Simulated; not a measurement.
Run report: AlSiH6F, molecular dynamics (part 1 of 5)

The run: molecular dynamics of AlSiH6F. Method and program: RKS PBE0-D4/def2-SVP.

It belongs to a series of runs on one base structure; here: dynamics from the highest image of the converged band. Figures and captions count atoms from 1; the log counts them from 0 in places.

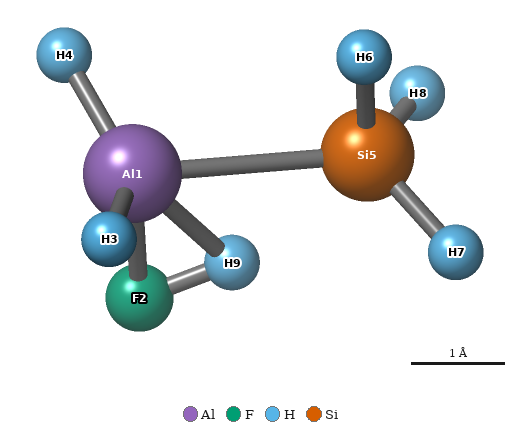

Figure 1. The starting structure (ball-and-stick view, seen at a tilt; atoms are numbered from 1 in the order of the input). Sticks mark near contacts. Bond lengths as drawn: Al–F 1.92 Å, Al–H 1.58 to 1.90 Å, Al–Si 2.58 Å, F–H 1.08 Å and H–Si 1.50 to 1.51 Å.

Summary:

| quantity | value |
| --- | --- |
| outcome | finished |
| mean temperature over the second half | 217 K |
| trajectory | 200 steps, 100 fs |
| ensemble | nve |
| temperature in the input | 100.0 K |
| time step | 0.5 fs |
| potential energy (last step) | −17272.6913 eV |
| mean-field energy (last step) | −17272.5741 eV |
| largest force (length of the vector) (last step) | 1.692 eV/Å |
| hardware | 1 thread of Intel Xeon (Sapphire Rapids), 32 GiB of memory available, shared host |
| wall time | 6.7 min |
| peak memory | 0.17 GiB |

Notes:

So short a trajectory is not equilibrated.

Input:
```yaml
crystal:
  periodic: [false, false, false]
  atoms:
    - { symbol: Al, position_ang: [-0.125335, -0.254073, -0.022691] }
    - { symbol: F, position_ang: [0.29568, 0.37582, 1.745471] }
    - { symbol: H, position_ang: [1.096508, 0.048905, -0.979663] }
    - { symbol: H, position_ang: [-1.655995, 0.017009, -0.312143] }
    - { symbol: Si, position_ang: [0.15653, -2.593975, 1.023783] }
    - { symbol: H, position_ang: [-0.170002, -3.111549, -0.354462] }
    - { symbol: H, position_ang: [1.506001, -3.133361, 1.377405] }
    - { symbol: H, position_ang: [-0.868191, -3.164624, 1.951739] }
    - { symbol: H, position_ang: [0.316603, -0.700851, 1.770761] }
basis:
  gaussian: { orbitals: def2-SVP }
hamiltonian:
  xc: pbe0
  dispersion: d4
md:
  timestep: 0.5
  n_steps: 200
  ensemble: nve
  temperature: 100.0
  initial_velocities: maxwell_boltzmann
  seed: 2447
```

Command:
```bash
dft run input.yaml --threads 1 --pin off --max-ram 2048MiB --backend cpu --events-out ev --progress --plain --runs-dir out
```

What the program printed:
```
Engine: dft, x86_64-unknown-linux-gnu
Functional definition: PBE0
  parameter a = 0.25
  parameter kappa = 0.804
  parameter beta = 0.06672455060314922
  exchange = (1 - a)*pbe_x(kappa = kappa, mu = beta*pi^2/3) + a*exact_x
  correlation = pbe_c(beta = beta)
815 factors; integrals over basis functions are off by at most 5.2e-4 eV
mean field evaluation 1: about -17271.4248 eV, gradient 2.3e1 eV
mean field evaluation 2: about -17270.9806 eV, gradient 3.1e1 eV
mean field evaluation 4: about -17272.4368 eV, gradient 7.3e-1 eV
mean field evaluation 8: about -17272.4441 eV, gradient 8.6e-3 eV
mean field -17272.44412513 eV, -634.7506139153 hartree, gradient 1.2e-5 eV, S^2 0.000000; 0 other end points of the search recorded, 0 dependent functions left out
the calculation of the forces begins
reference -17272.44415610 eV, -634.7506150536 hartree; 21, 21 occupied and 59, 59 virtual orbitals, 815 factors
md step     0: t =     0.00 fs  T =   100.0 K  F+E_penalty+E_count = -17272.56801370 eV  E_kin = 0.090482 eV  conserved = -17272.47753170 eV  (22 SCF iters)
these checks for a lower state are left out or cut short: starts, cluster_reference, orbital_swaps, neighbouring_geometries, increment
815 factors; integrals over basis functions are off by at most 5.2e-4 eV
mean field evaluation 16: about -17272.4431 eV, gradient 8.3e-4 eV
mean field -17272.44309167 eV, -634.7505759364 hartree, gradient 2.2e-5 eV, S^2 0.000000; 0 other end points of the search recorded, 0 dependent functions left out
the calculation of the forces begins
reference -17272.44312263 eV, -634.7505770741 hartree; 21, 21 occupied and 59, 59 virtual orbitals, 815 factors
md step     1: t =     0.50 fs  T =    98.9 K  F+E_penalty+E_count = -17272.56701957 eV  E_kin = 0.089497 eV  conserved = -17272.47752217 eV  (21 SCF iters)
[... from here on the SCF iterations and repeated set-up lines of each step are left out, up to the last step ...]
md step     2: t =     1.00 fs  T =    95.8 K  F+E_penalty+E_count = -17272.56417686 eV  E_kin = 0.086677 eV  conserved = -17272.47749994 eV  (21 SCF iters)
md step     3: t =     1.50 fs  T =    91.0 K  F+E_penalty+E_count = -17272.55983195 eV  E_kin = 0.082364 eV  conserved = -17272.47746797 eV  (21 SCF iters)
md step     4: t =     2.00 fs  T =    85.2 K  F+E_penalty+E_count = -17272.55448694 eV  E_kin = 0.077057 eV  conserved = -17272.47743039 eV  (21 SCF iters)
md step     5: t =     2.50 fs  T =    78.8 K  F+E_penalty+E_count = -17272.54873423 eV  E_kin = 0.071342 eV  conserved = -17272.47739191 eV  (21 SCF iters)
md step     6: t =     3.00 fs  T =    72.7 K  F+E_penalty+E_count = -17272.54318156 eV  E_kin = 0.065824 eV  conserved = -17272.47735729 eV  (22 SCF iters)
md step     7: t =     3.50 fs  T =    67.5 K  F+E_penalty+E_count = -17272.53837626 eV  E_kin = 0.061045 eV  conserved = -17272.47733087 eV  (22 SCF iters)
md step     8: t =     4.00 fs  T =    63.5 K  F+E_penalty+E_count = -17272.53473646 eV  E_kin = 0.057420 eV  conserved = -17272.47731612 eV  (22 SCF iters)
md step     9: t =     4.50 fs  T =    61.0 K  F+E_penalty+E_count = -17272.53249574 eV  E_kin = 0.055180 eV  conserved = -17272.47731553 eV  (23 SCF iters)
md step    10: t =     5.00 fs  T =    60.1 K  F+E_penalty+E_count = -17272.53166551 eV  E_kin = 0.054335 eV  conserved = -17272.47733018 eV  (22 SCF iters)
md step    11: t =     5.50 fs  T =    60.4 K  F+E_penalty+E_count = -17272.53201969 eV  E_kin = 0.054660 eV  conserved = -17272.47735974 eV  (24 SCF iters)
md step    12: t =     6.00 fs  T =    61.6 K  F+E_penalty+E_count = -17272.53310553 eV  E_kin = 0.055704 eV  conserved = -17272.47740161 eV  (22 SCF iters)
md step    13: t =     6.50 fs  T =    62.8 K  F+E_penalty+E_count = -17272.53428805 eV  E_kin = 0.056837 eV  conserved = -17272.47745080 eV  (23 SCF iters)
md step    14: t =     7.00 fs  T =    63.4 K  F+E_penalty+E_count = -17272.53483497 eV  E_kin = 0.057336 eV  conserved = -17272.47749916 eV  (23 SCF iters)
md step    15: t =     7.50 fs  T =    62.5 K  F+E_penalty+E_count = -17272.53404853 eV  E_kin = 0.056513 eV  conserved = -17272.47753553 eV  (23 SCF iters)
md step    16: t =     8.00 fs  T =    59.6 K  F+E_penalty+E_count = -17272.53143972 eV  E_kin = 0.053892 eV  conserved = -17272.47754731 eV  (23 SCF iters)
md step    17: t =     8.50 fs  T =    54.6 K  F+E_penalty+E_count = -17272.52691700 eV  E_kin = 0.049393 eV  conserved = -17272.47752444 eV  (22 SCF iters)
md step    18: t =     9.00 fs  T =    48.0 K  F+E_penalty+E_count = -17272.52092884 eV  E_kin = 0.043464 eV  conserved = -17272.47746520 eV  (23 SCF iters)
md step    19: t =     9.50 fs  T =    41.0 K  F+E_penalty+E_count = -17272.51447281 eV  E_kin = 0.037092 eV  conserved = -17272.47738081 eV  (23 SCF iters)
md step    20: t =    10.00 fs  T =    34.9 K  F+E_penalty+E_count = -17272.50890314 eV  E_kin = 0.031605 eV  conserved = -17272.47729779 eV  (22 SCF iters)
md step    21: t =    10.50 fs  T =    31.3 K  F+E_penalty+E_count = -17272.50553455 eV  E_kin = 0.028289 eV  conserved = -17272.47724520 eV  (22 SCF iters)
md step    22: t =    11.00 fs  T =    30.9 K  F+E_penalty+E_count = -17272.50518759 eV  E_kin = 0.027943 eV  conserved = -17272.47724454 eV  (18 SCF iters)
md step    23: t =    11.50 fs  T =    33.8 K  F+E_penalty+E_count = -17272.50787206 eV  E_kin = 0.030576 eV  conserved = -17272.47729620 eV  (21 SCF iters)
md step    24: t =    12.00 fs  T =    39.1 K  F+E_penalty+E_count = -17272.51278255 eV  E_kin = 0.035403 eV  conserved = -17272.47737966 eV  (21 SCF iters)
md step    25: t =    12.50 fs  T =    45.5 K  F+E_penalty+E_count = -17272.51860527 eV  E_kin = 0.041140 eV  conserved = -17272.47746528 eV  (24 SCF iters)
md step    26: t =    13.00 fs  T =    51.3 K  F+E_penalty+E_count = -17272.52397089 eV  E_kin = 0.046443 eV  conserved = -17272.47752793 eV  (23 SCF iters)
md step    27: t =    13.50 fs  T =    55.6 K  F+E_penalty+E_count = -17272.52784470 eV  E_kin = 0.050289 eV  conserved = -17272.47755564 eV  (22 SCF iters)
md step    28: t =    14.00 fs  T =    57.7 K  F+E_penalty+E_count = -17272.52972364 eV  E_kin = 0.052174 eV  conserved = -17272.47754982 eV  (24 SCF iters)
md step    29: t =    14.50 fs  T =    57.6 K  F+E_penalty+E_count = -17272.52963253 eV  E_kin = 0.052113 eV  conserved = -17272.47751994 eV  (24 SCF iters)
md step    30: t =    15.00 fs  T =    55.8 K  F+E_penalty+E_count = -17272.52799091 eV  E_kin = 0.050514 eV  conserved = -17272.47747713 eV  (24 SCF iters)
md step    31: t =    15.50 fs  T =    53.1 K  F+E_penalty+E_count = -17272.52543860 eV  E_kin = 0.048007 eV  conserved = -17272.47743176 eV  (24 SCF iters)
md step    32: t =    16.00 fs  T =    50.0 K  F+E_penalty+E_count = -17272.52267430 eV  E_kin = 0.045283 eV  conserved = -17272.47739115 eV  (22 SCF iters)
md step    33: t =    16.50 fs  T =    47.5 K  F+E_penalty+E_count = -17272.52033485 eV  E_kin = 0.042975 eV  conserved = -17272.47735997 eV  (21 SCF iters)
md step    34: t =    17.00 fs  T =    45.9 K  F+E_penalty+E_count = -17272.51891485 eV  E_kin = 0.041574 eV  conserved = -17272.47734099 eV  (21 SCF iters)
md step    35: t =    17.50 fs  T =    45.7 K  F+E_penalty+E_count = -17272.51871766 eV  E_kin = 0.041382 eV  conserved = -17272.47733568 eV  (22 SCF iters)
md step    36: t =    18.00 fs  T =    47.0 K  F+E_penalty+E_count = -17272.51982871 eV  E_kin = 0.042484 eV  conserved = -17272.47734454 eV  (22 SCF iters)
md step    37: t =    18.50 fs  T =    49.4 K  F+E_penalty+E_count = -17272.52210681 eV  E_kin = 0.044740 eV  conserved = -17272.47736706 eV  (22 SCF iters)
md step    38: t =    19.00 fs  T =    52.8 K  F+E_penalty+E_count = -17272.52519419 eV  E_kin = 0.047793 eV  conserved = -17272.47740132 eV  (22 SCF iters)
md step    39: t =    19.50 fs  T =    56.5 K  F+E_penalty+E_count = -17272.52855048 eV  E_kin = 0.051107 eV  conserved = -17272.47744353 eV  (24 SCF iters)
md step    40: t =    20.00 fs  T =    59.7 K  F+E_penalty+E_count = -17272.53151754 eV  E_kin = 0.054030 eV  conserved = -17272.47748748 eV  (23 SCF iters)
md step    41: t =    20.50 fs  T =    61.8 K  F+E_penalty+E_count = -17272.53342026 eV  E_kin = 0.055895 eV  conserved = -17272.47752483 eV  (23 SCF iters)
md step    42: t =    21.00 fs  T =    62.1 K  F+E_penalty+E_count = -17272.53370065 eV  E_kin = 0.056155 eV  conserved = -17272.47754598 eV  (23 SCF iters)
md step    43: t =    21.50 fs  T =    60.3 K  F+E_penalty+E_count = -17272.53206816 eV  E_kin = 0.054526 eV  conserved = -17272.47754190 eV  (23 SCF iters)
md step    44: t =    22.00 fs  T =    56.5 K  F+E_penalty+E_count = -17272.52863178 eV  E_kin = 0.051123 eV  conserved = -17272.47750835 eV  (23 SCF iters)
md step    45: t =    22.50 fs  T =    51.4 K  F+E_penalty+E_count = -17272.52395846 eV  E_kin = 0.046509 eV  conserved = -17272.47744904 eV  (22 SCF iters)
md step    46: t =    23.00 fs  T =    46.0 K  F+E_penalty+E_count = -17272.51900582 eV  E_kin = 0.041628 eV  conserved = -17272.47737749 eV  (23 SCF iters)
md step    47: t =    23.50 fs  T =    41.5 K  F+E_penalty+E_count = -17272.51490760 eV  E_kin = 0.037593 eV  conserved = -17272.47731438 eV  (22 SCF iters)
md step    48: t =    24.00 fs  T =    39.1 K  F+E_penalty+E_count = -17272.51265564 eV  E_kin = 0.035376 eV  conserved = -17272.47727969 eV  (22 SCF iters)
md step    49: t =    24.50 fs  T =    39.2 K  F+E_penalty+E_count = -17272.51279293 eV  E_kin = 0.035508 eV  conserved = -17272.47728490 eV  (21 SCF iters)
md step    50: t =    25.00 fs  T =    41.9 K  F+E_penalty+E_count = -17272.51524515 eV  E_kin = 0.037920 eV  conserved = -17272.47732533 eV  (21 SCF iters)
md step    51: t =    25.50 fs  T =    46.4 K  F+E_penalty+E_count = -17272.51937649 eV  E_kin = 0.041990 eV  conserved = -17272.47738647 eV  (21 SCF iters)
md step    52: t =    26.00 fs  T =    51.7 K  F+E_penalty+E_count = -17272.52422438 eV  E_kin = 0.046777 eV  conserved = -17272.47744737 eV  (21 SCF iters)
md step    53: t =    26.50 fs  T =    56.7 K  F+E_penalty+E_count = -17272.52881545 eV  E_kin = 0.051324 eV  conserved = -17272.47749143 eV  (23 SCF iters)
md step    54: t =    27.00 fs  T =    60.7 K  F+E_penalty+E_count = -17272.53242740 eV  E_kin = 0.054917 eV  conserved = -17272.47751028 eV  (24 SCF iters)
md step    55: t =    27.50 fs  T =    63.2 K  F+E_penalty+E_count = -17272.53472802 eV  E_kin = 0.057224 eV  conserved = -17272.47750385 eV  (24 SCF iters)
md step    56: t =    28.00 fs  T =    64.4 K  F+E_penalty+E_count = -17272.53578537 eV  E_kin = 0.058308 eV  conserved = -17272.47747757 eV  (24 SCF iters)
md step    57: t =    28.50 fs  T =    64.7 K  F+E_penalty+E_count = -17272.53598900 eV  E_kin = 0.058550 eV  conserved = -17272.47743930 eV  (21 SCF iters)
md step    58: t =    29.00 fs  T =    64.7 K  F+E_penalty+E_count = -17272.53592949 eV  E_kin = 0.058533 eV  conserved = -17272.47739619 eV  (22 SCF iters)
md step    59: t =    29.50 fs  T =    65.1 K  F+E_penalty+E_count = -17272.53627713 eV  E_kin = 0.058921 eV  conserved = -17272.47735592 eV  (22 SCF iters)
md step    60: t =    30.00 fs  T =    66.7 K  F+E_penalty+E_count = -17272.53766901 eV  E_kin = 0.060345 eV  conserved = -17272.47732400 eV  (22 SCF iters)
md step    61: t =    30.50 fs  T =    70.0 K  F+E_penalty+E_count = -17272.54061565 eV  E_kin = 0.063311 eV  conserved = -17272.47730456 eV  (23 SCF iters)
md step    62: t =    31.00 fs  T =    75.3 K  F+E_penalty+E_count = -17272.54542138 eV  E_kin = 0.068119 eV  conserved = -17272.47730263 eV  (23 SCF iters)
md step    63: t =    31.50 fs  T =    82.7 K  F+E_penalty+E_count = -17272.55210979 eV  E_kin = 0.074787 eV  conserved = -17272.47732234 eV  (22 SCF iters)
md step    64: t =    32.00 fs  T =    91.7 K  F+E_penalty+E_count = -17272.56036331 eV  E_kin = 0.082997 eV  conserved = -17272.47736659 eV  (23 SCF iters)
md step    65: t =    32.50 fs  T =   101.7 K  F+E_penalty+E_count = -17272.56948971 eV  E_kin = 0.092055 eV  conserved = -17272.47743452 eV  (23 SCF iters)
md step    66: t =    33.00 fs  T =   111.6 K  F+E_penalty+E_count = -17272.57845110 eV  E_kin = 0.100933 eV  conserved = -17272.47751842 eV  (22 SCF iters)
md step    67: t =    33.50 fs  T =   119.8 K  F+E_penalty+E_count = -17272.58600298 eV  E_kin = 0.108403 eV  conserved = -17272.47760031 eV  (22 SCF iters)
md step    68: t =    34.00 fs  T =   125.3 K  F+E_penalty+E_count = -17272.59098672 eV  E_kin = 0.113335 eV  conserved = -17272.47765163 eV  (22 SCF iters)
md step    69: t =    34.50 fs  T =   127.2 K  F+E_penalty+E_count = -17272.59276715 eV  E_kin = 0.115126 eV  conserved = -17272.47764094 eV  (23 SCF iters)
md step    70: t =    35.00 fs  T =   126.1 K  F+E_penalty+E_count = -17272.59168723 eV  E_kin = 0.114135 eV  conserved = -17272.47755198 eV  (23 SCF iters)
md step    71: t =    35.50 fs  T =   123.6 K  F+E_penalty+E_count = -17272.58926655 eV  E_kin = 0.111861 eV  conserved = -17272.47740559 eV  (23 SCF iters)
md step    72: t =    36.00 fs  T =   122.2 K  F+E_penalty+E_count = -17272.58783522 eV  E_kin = 0.110569 eV  conserved = -17272.47726586 eV  (22 SCF iters)
md step    73: t =    36.50 fs  T =   124.2 K  F+E_penalty+E_count = -17272.58954684 eV  E_kin = 0.112335 eV  conserved = -17272.47721173 eV  (23 SCF iters)
md step    74: t =    37.00 fs  T =   130.3 K  F+E_penalty+E_count = -17272.59521154 eV  E_kin = 0.117928 eV  conserved = -17272.47728373 eV  (23 SCF iters)
md step    75: t =    37.50 fs  T =   139.5 K  F+E_penalty+E_count = -17272.60371688 eV  E_kin = 0.126267 eV  conserved = -17272.47745001 eV  (22 SCF iters)
md step    76: t =    38.00 fs  T =   149.1 K  F+E_penalty+E_count = -17272.61251241 eV  E_kin = 0.134885 eV  conserved = -17272.47762739 eV  (23 SCF iters)
md step    77: t =    38.50 fs  T =   156.0 K  F+E_penalty+E_count = -17272.61886835 eV  E_kin = 0.141135 eV  conserved = -17272.47773382 eV  (23 SCF iters)
md step    78: t =    39.00 fs  T =   158.5 K  F+E_penalty+E_count = -17272.62112273 eV  E_kin = 0.143390 eV  conserved = -17272.47773283 eV  (23 SCF iters)
md step    79: t =    39.50 fs  T =   156.5 K  F+E_penalty+E_count = -17272.61927119 eV  E_kin = 0.141635 eV  conserved = -17272.47763657 eV  (23 SCF iters)
md step    80: t =    40.00 fs  T =   151.8 K  F+E_penalty+E_count = -17272.61480170 eV  E_kin = 0.137313 eV  conserved = -17272.47748834 eV  (23 SCF iters)
md step    81: t =    40.50 fs  T =   146.7 K  F+E_penalty+E_count = -17272.61004699 eV  E_kin = 0.132711 eV  conserved = -17272.47733613 eV  (23 SCF iters)
md step    82: t =    41.00 fs  T =   143.9 K  F+E_penalty+E_count = -17272.60741681 eV  E_kin = 0.130195 eV  conserved = -17272.47722198 eV  (23 SCF iters)
md step    83: t =    41.50 fs  T =   145.4 K  F+E_penalty+E_count = -17272.60872205 eV  E_kin = 0.131546 eV  conserved = -17272.47717585 eV  (23 SCF iters)
md step    84: t =    42.00 fs  T =   151.9 K  F+E_penalty+E_count = -17272.61468674 eV  E_kin = 0.137472 eV  conserved = -17272.47721507 eV  (23 SCF iters)
md step    85: t =    42.50 fs  T =   162.8 K  F+E_penalty+E_count = -17272.62467872 eV  E_kin = 0.147338 eV  conserved = -17272.47734096 eV  (23 SCF iters)
md step    86: t =    43.00 fs  T =   175.9 K  F+E_penalty+E_count = -17272.63671844 eV  E_kin = 0.159187 eV  conserved = -17272.47753101 eV  (23 SCF iters)
md step    87: t =    43.50 fs  T =   188.0 K  F+E_penalty+E_count = -17272.64788063 eV  E_kin = 0.170151 eV  conserved = -17272.47772993 eV  (23 SCF iters)
md step    88: t =    44.00 fs  T =   196.0 K  F+E_penalty+E_count = -17272.65520051 eV  E_kin = 0.177350 eV  conserved = -17272.47785077 eV  (22 SCF iters)
md step    89: t =    44.50 fs  T =   198.1 K  F+E_penalty+E_count = -17272.65701479 eV  E_kin = 0.179207 eV  conserved = -17272.47780785 eV  (22 SCF iters)
md step    90: t =    45.00 fs  T =   195.2 K  F+E_penalty+E_count = -17272.65421732 eV  E_kin = 0.176638 eV  conserved = -17272.47757890 eV  (22 SCF iters)
md step    91: t =    45.50 fs  T =   191.4 K  F+E_penalty+E_count = -17272.65046796 eV  E_kin = 0.173200 eV  conserved = -17272.47726749 eV  (23 SCF iters)
md step    92: t =    46.00 fs  T =   191.7 K  F+E_penalty+E_count = -17272.65055353 eV  E_kin = 0.173484 eV  conserved = -17272.47706960 eV  (23 SCF iters)
md step    93: t =    46.50 fs  T =   199.3 K  F+E_penalty+E_count = -17272.65745845 eV  E_kin = 0.180327 eV  conserved = -17272.47713183 eV  (22 SCF iters)
md step    94: t =    47.00 fs  T =   213.1 K  F+E_penalty+E_count = -17272.67024150 eV  E_kin = 0.192824 eV  conserved = -17272.47741727 eV  (23 SCF iters)
md step    95: t =    47.50 fs  T =   228.6 K  F+E_penalty+E_count = -17272.68459451 eV  E_kin = 0.206858 eV  conserved = -17272.47773604 eV  (22 SCF iters)
md step    96: t =    48.00 fs  T =   240.7 K  F+E_penalty+E_count = -17272.69565075 eV  E_kin = 0.217748 eV  conserved = -17272.47790308 eV  (23 SCF iters)
md step    97: t =    48.50 fs  T =   246.4 K  F+E_penalty+E_count = -17272.70078046 eV  E_kin = 0.222923 eV  conserved = -17272.47785794 eV  (22 SCF iters)
md step    98: t =    49.00 fs  T =   246.4 K  F+E_penalty+E_count = -17272.70060110 eV  E_kin = 0.222942 eV  conserved = -17272.47765915 eV  (22 SCF iters)
md step    99: t =    49.50 fs  T =   244.0 K  F+E_penalty+E_count = -17272.69816383 eV  E_kin = 0.220749 eV  conserved = -17272.47741500 eV  (22 SCF iters)
md step   100: t =    50.00 fs  T =   243.2 K  F+E_penalty+E_count = -17272.69729674 eV  E_kin = 0.220072 eV  conserved = -17272.47722459 eV  (22 SCF iters)
md step   101: t =    50.50 fs  T =   247.4 K  F+E_penalty+E_count = -17272.70102267 eV  E_kin = 0.223870 eV  conserved = -17272.47715281 eV  (22 SCF iters)
md step   102: t =    51.00 fs  T =   257.8 K  F+E_penalty+E_count = -17272.71049245 eV  E_kin = 0.233266 eV  conserved = -17272.47722635 eV  (22 SCF iters)
md step   103: t =    51.50 fs  T =   273.1 K  F+E_penalty+E_count = -17272.72454715 eV  E_kin = 0.247115 eV  conserved = -17272.47743208 eV  (23 SCF iters)
md step   104: t =    52.00 fs  T =   289.8 K  F+E_penalty+E_count = -17272.73995442 eV  E_kin = 0.262244 eV  conserved = -17272.47771046 eV  (22 SCF iters)
md step   105: t =    52.50 fs  T =   303.3 K  F+E_penalty+E_count = -17272.75240186 eV  E_kin = 0.274449 eV  conserved = -17272.47795303 eV  (23 SCF iters)
md step   106: t =    53.00 fs  T =   309.7 K  F+E_penalty+E_count = -17272.75823516 eV  E_kin = 0.280209 eV  conserved = -17272.47802573 eV  (23 SCF iters)
md step   107: t =    53.50 fs  T =   308.0 K  F+E_penalty+E_count = -17272.75649819 eV  E_kin = 0.278654 eV  conserved = -17272.47784392 eV  (22 SCF iters)
```
